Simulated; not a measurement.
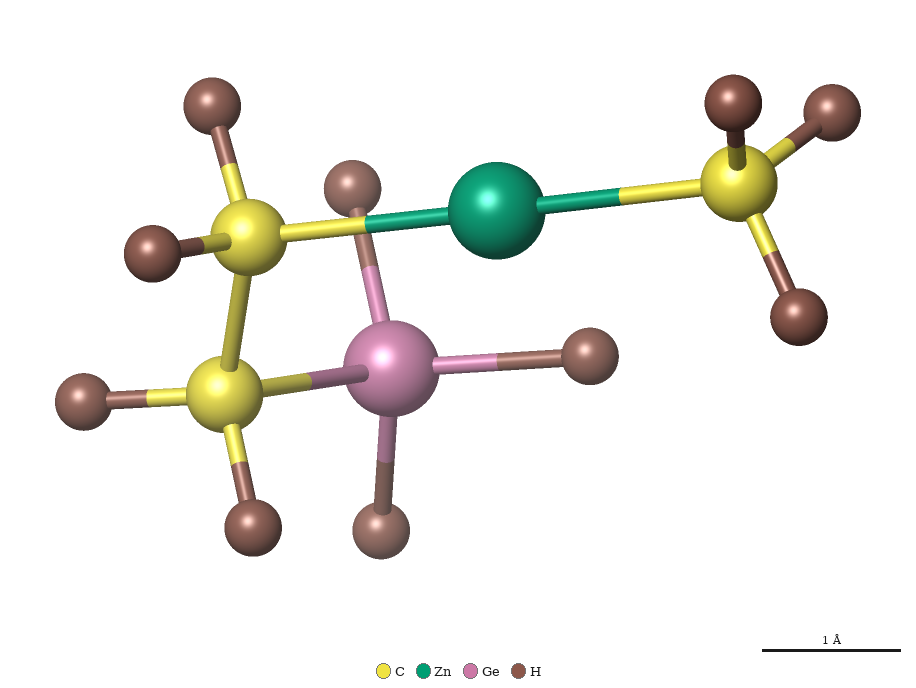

Starting geometry of the run.

Input file:

```yaml
crystal:
  periodic: [false, false, false]
  atoms:
    - {symbol: C, position_ang: [-3.049052, 0.167725, -0.324743]}
    - {symbol: Zn, position_ang: [-1.199006, -0.361609, -0.592841]}
    - {symbol: C, position_ang: [0.653877, -0.939779, -0.889005]}
    - {symbol: C, position_ang: [1.595809, -0.774624, 0.305757]}
    - {symbol: Ge, position_ang: [1.687550, 1.088607, 0.894792]}
    - {symbol: H, position_ang: [-3.156947, 1.252923, -0.401480]}
    - {symbol: H, position_ang: [-3.706766, -0.289102, -1.068896]}
    - {symbol: H, position_ang: [-3.402754, -0.133462, 0.664998]}
    - {symbol: H, position_ang: [1.040340, -0.381389, -1.750269]}
    - {symbol: H, position_ang: [0.630290, -1.988876, -1.209139]}
    - {symbol: H, position_ang: [2.613729, -1.111453, 0.077968]}
    - {symbol: H, position_ang: [1.262273, -1.365663, 1.164082]}
    - {symbol: H, position_ang: [0.245319, 1.561588, 1.203769]}
    - {symbol: H, position_ang: [2.549210, 1.288060, 2.155567]}
    - {symbol: H, position_ang: [2.236118, 1.987063, -0.230560]}
basis:
  gaussian: {orbitals: "6-31G*"}
hamiltonian: {xc: {name: PBE}}
md: {timestep: 0.5 fs, n_steps: 30, ensemble: nve, temperature: 1000, initial_velocities: maxwell_boltzmann, seed: 57}
```

Command:

```sh
dft run in.yaml --threads 2 --pin off --events-out ev --progress --plain --max-ram 32768MiB --backend cpu
```

Output (its end):

```
mean field -108173.58496184 eV, -3975.3059246581 hartree, gradient 2.5e-5 eV, S^2 0.000000; 1 other end points of the search recorded, 0 dependent functions left out
the calculation of the forces begins
reference -108173.58501623 eV, -3975.3059266571 hartree; 45, 45 occupied and 91, 91 virtual orbitals, 1694 factors
md step    30: t =    15.00 fs  T =   536.0 K  F+E_penalty+E_count = -108173.58496184 eV  E_kin = 0.900619 eV  conserved = -108172.68434273 eV  (29 SCF iters)
Total energy: -108173.58501623 eV, -3975.3059266571 hartree
Atom 0 at    -3.000194     0.159349    -0.489282 Å, force    -0.839555    -0.942292     0.774819 eV/Å
Atom 1 at    -1.175978    -0.365648    -0.506965 Å, force     0.358536    -0.522903    -0.658961 eV/Å
Atom 2 at     0.626216    -0.936184    -1.020897 Å, force    -0.077731     2.100932    -0.455513 eV/Å
Atom 3 at     1.498471    -0.712477     0.241040 Å, force    -0.959831    -1.682938     0.593034 eV/Å
Atom 4 at     1.679579     1.088583     0.893611 Å, force     0.973316    -0.888163    -0.730257 eV/Å
Atom 5 at    -3.182747     1.231182    -0.604140 Å, force    -0.080511     0.248843    -0.319479 eV/Å
Atom 6 at    -3.500806    -0.437037    -1.294828 Å, force     0.198014     0.560873    -0.032003 eV/Å
Atom 7 at    -3.604824    -0.149800     0.410719 Å, force     0.549686     0.223633    -0.263692 eV/Å
Atom 8 at     0.866878    -0.092297    -1.853984 Å, force    -0.024111    -2.020048     1.276213 eV/Å
Atom 9 at     0.767080    -1.977971    -1.390851 Å, force    -0.208651     0.559617    -0.250361 eV/Å
Atom 10 at     2.519718    -1.164076     0.165932 Å, force    -0.305598     0.248003     0.079962 eV/Å
Atom 11 at     0.970973    -1.224585     1.118840 Å, force     0.784481     0.022018    -0.715516 eV/Å
Atom 12 at     0.351210     1.647985     1.256984 Å, force    -0.889019     0.655146     0.423273 eV/Å
Atom 13 at     2.757298     0.895651     1.930084 Å, force     0.290515     0.379797     0.906773 eV/Å
Atom 14 at     2.354032     1.670799    -0.314282 Å, force     0.230459     1.057482    -0.628291 eV/Å
Dipole moment:    -0.063719    -0.051180     0.088169 e Å
```

Self-consistency was reached.

The calculation behind this (15 atoms in its input) took 94 s of wall time on 2 threads of AMD EPYC 7R13. The host was shared with other jobs. The program was a development build.
